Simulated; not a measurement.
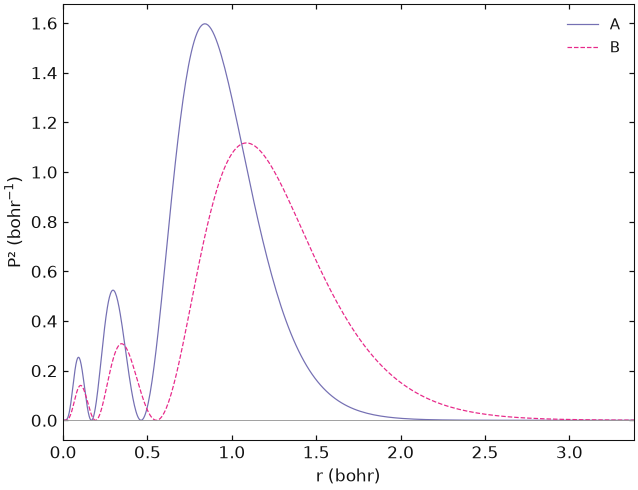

Two nuclei with the same 71 electrons, [Xe] 4f14 5d1 6s2 (high spin), were computed: Au⁸⁺; Fr¹⁶⁺. All numbers are computed, not measured: scalar-relativistic Kohn-Sham, r2SCAN, spin-polarised, spherical densities, finite nucleus (the in-house radial solver).

The plot shows P² of the 5d up orbital in both runs (large components where relativistic).

Which curve belongs to which run?

Answer. A is Fr¹⁶⁺ (⟨r⟩ = 0.889 bohr, eigenvalue −345.0 eV); B is Au⁸⁺ (⟨r⟩ = 1.21 bohr, eigenvalue −128.7 eV). The larger nuclear charge pulls the orbital in.

Two timed runs behind this took 0.26 s of wall time each, on one thread of Arm Neoverse V2. The hosts were shared with other jobs, which can slow a run.
